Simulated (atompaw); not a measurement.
# Pseudopotential generation for Cd

System: cadmium (Cd, Z = 48), core [Ar] 3d10, reference valence 4s2 4p6 4d10 5s0 5p0 (an ion of charge +2), valence charge 20.
Method: PAW (atompaw) potential, PBEsol, scalar-relativistic, made with atompaw 4.2.0.5.

### The input
```
Cd 48
GGA-PBESOL scalarrelativistic loggrid 1500 logderivrange -11 5 401
5 5 4 0 0 0
5 0 0
5 1 0
0 0 0
c
c
c
v
v
c
c
v
v
c
v
2
1.40 1.05 0.95 0.90
n
n
y
0.85
n
custom rrkj gramschmidtortho gaussian
3 0 troulliermartins
1.10
1.40
1.30
1.40
1.35
1.40
```

The lines that ask for output files, and the closing END, are left off the end of the input.

Run as:
```bash
atompaw < Cd.input > Cd.log
```

### Log
```
 Completed calculations for Cd (AE)

 Exchange-correlation type: GGA, Perdew-Burke-Ernzerhof modified (PBEsol)

 Radial integration grid is logarithmic
 r0 =   1.8068677E-04 h =   8.6729650E-03   n =      1500 rmax =   8.0000000E+01

 Scalar relativistic calculation

 AEatom converged in  25 iterations
   nz     =  48.00
   delta  =       4.308960038117E-15

 All Electron Orbital energies:
  n  l      occupancy      energy
  1  0      2.0000000E+00 -1.9499359E+03
  2  0      2.0000000E+00 -2.9067851E+02
  3  0      2.0000000E+00 -5.5282305E+01
  4  0      2.0000000E+00 -9.1661593E+00
  5  0      0.0000000E+00 -1.5600406E+00
  2  1      6.0000000E+00 -2.6101140E+02
  3  1      6.0000000E+00 -4.5551809E+01
  4  1      6.0000000E+00 -6.3080167E+00
  5  1      0.0000000E+00 -1.0605899E+00
  3  2      1.0000000E+01 -3.0311254E+01
  4  2      1.0000000E+01 -2.2371934E+00

 Total energy
   Total                    :   -11182.16092356415720

 ---
 Completed calculations for Cd (SC)

 Exchange-correlation type: GGA, Perdew-Burke-Ernzerhof modified (PBEsol)

 Radial integration grid is logarithmic
 r0 =   1.8068677E-04 h =   8.6729650E-03   n =      1500 rmax =   8.0000000E+01

 Scalar relativistic calculation

 SCatom converged in   4 iterations
   nz     =  48.00
   delta  =       2.253088127153E-16

 Valence Electron Orbital energies:
  n  l      occupancy      energy
   4  0      2.0000000E+00 -9.1661593E+00
   5  0      0.0000000E+00 -1.5600406E+00
   4  1      6.0000000E+00 -6.3080167E+00
   5  1      0.0000000E+00 -1.0605899E+00
   4  2      1.0000000E+01 -2.2371934E+00

 Total energy
   Total                    :   -11182.16092354559078
   Valence                  :     -598.91864564233128

 PAW parameters:
       lmax =            2
         rc =    1.4053672578050935
        irc =         1034
   rc_shape =    1.0555354922448301
    rc_vloc =   0.95118553415990081
    rc_core =   0.90294460017690081
   Vloc: Norm-conserving Troullier-Martins with l= 3;e=   0.0000E+00
   Projector type: RRKJ pseudization + Gram-Schmidt ortho.
   Gaussian compensation charge shape with gausstol =   1.0000E-04

 Number of basis functions     6
 No.   n  nodes  l      Energy         Cp coeff         Occ
  1    4    3    0   -0.9166159E+01  0.1000000E+01  0.2000000E+01
  2    5    4    0   -0.1560041E+01 -0.5328163E-02  0.0000000E+00
  3    4    2    1   -0.6308017E+01  0.1000000E+01  0.6000000E+01
  4    5    3    1   -0.1060590E+01 -0.6394801E-01  0.0000000E+00
  5    4    1    2   -0.2237193E+01  0.1000000E+01  0.1000000E+02
  6  999    2    2    0.8500000E+00  0.1782378E-01  0.0000000E+00

 Eigenvalues of overlap operator (in the basis of projectors):
    1       -4.87102162E-01
    2        4.37907827E-03
    3        7.65408900E-02
    4        4.17719538E+00
    5        1.03624270E+01
    6        3.26235165E+01

The overlap operator has at least one negative eigenvalue!
It might be not positive definite...
Program is stopping.
This probably means that your projectors are too similar
or that your PAW basis is incomplete.
Advice: try to change your input parameters (f.i. : reference energies).
```

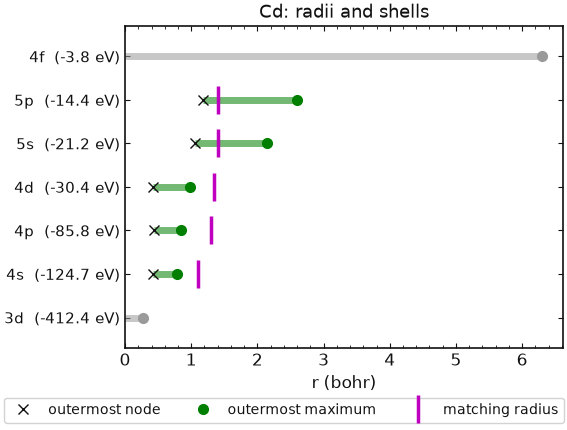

*Outer shells of the all-electron reference atom: each bar runs from the outermost node (or the nucleus) to the outermost maximum of u(r); the tick is the radius chosen for the pseudo-wave. Shells without a tick have no pseudo-wave of their own. Levels, nodes and maxima are from ld1.x, scalar-relativistic.*

- Radii against the shells: 4s: 1.10 bohr, outside the maximum; 4p: 1.30 bohr, outside the maximum; 4d: 1.35 bohr, outside the maximum; 5s: 1.40 bohr, between node and maximum; 5p: 1.40 bohr, between node and maximum.

### Outcome

```
 quantity                      value
  outcome        ended with an error
 hardware  1 CPU thread, shared host
wall time                      1.7 s
```

### What went wrong

The generator stopped with the message “atompaw: The overlap operator has at least one negative eigenvalue!”. In words: the overlap operator built from these waves and projectors is not positive definite.
